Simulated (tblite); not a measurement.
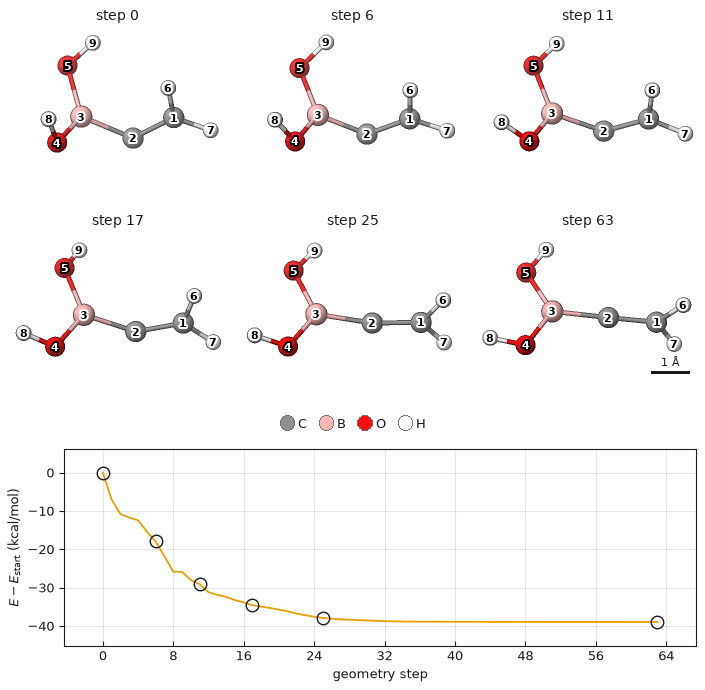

Frames of a relaxation of C2H4BO2 (multiplicity 2), marked on the history of the run. Style: ball-and-stick. Shown at a tilt.

The calculation used GFN2-xTB geometry optimisation, gas phase (tblite). 

Question: What happens along the run?

Answer: The atom that moves furthest after the best rigid fit is H6 (1.24 Å). Largest moves by element: H 1.24 Å, C 1.05 Å, B 0.55 Å, O 0.43 Å. Some distances before and after: B3–O4 1.458 → 1.362 Å, B3–O5 1.466 → 1.379 Å, C1–C2 1.348 → 1.286 Å, O5–H9 1.005 → 0.954 Å. Bond angles that change, for instance: C1–C2–B3 115.6° → 179.0°, B3–O5–H9 104.8° → 115.5°, H6–C1–H7 120.7° → 113.6°. Among other motions, groups turn about B3–O5 by about 75°, B3–O4 by about 45°. The energy falls by 38.9 kcal/mol in 63 geometry steps. Cost: 0.16 s on 1 thread of Arm Neoverse V2, with other jobs on the host. From step 0 to 6: O and H atoms move most (0.27 Å), energy −18.0 kcal/mol. From step 6 to 11: H8 moves most (0.30 Å), energy −11.1 kcal/mol. From step 11 to 17: H6 moves most (0.32 Å), energy −5.50 kcal/mol. From step 17 to 25: H6 moves most (0.39 Å), energy −3.36 kcal/mol. From step 25 to 63: C2 moves most (0.20 Å), energy −1.02 kcal/mol.

| step | E − E(0), kcal/mol |
| --- | --- |
| 0 | 0.00 |
| 1 | -7.03 |
| 2 | -10.83 |
| 3 | -11.71 |
| 4 | -12.43 |
| 5 | -15.36 |
| 6 | -17.96 |
| 7 | -21.84 |
| 8 | -25.83 |
| 9 | -25.89 |
| 10 | -28.00 |
| 13 | -31.90 |
| 16 | -33.86 |
| 18 | -34.96 |
| 21 | -36.18 |
| 24 | -37.59 |
| 27 | -38.27 |
| 30 | -38.55 |
| 32 | -38.73 |
| 35 | -38.86 |
| 38 | -38.89 |
| 41 | -38.91 |
| 43 | -38.92 |
| 46 | -38.93 |
| 49 | -38.93 |
| 52 | -38.93 |
| 55 | -38.94 |
| 57 | -38.94 |
| 60 | -38.94 |
| 63 | -38.95 |
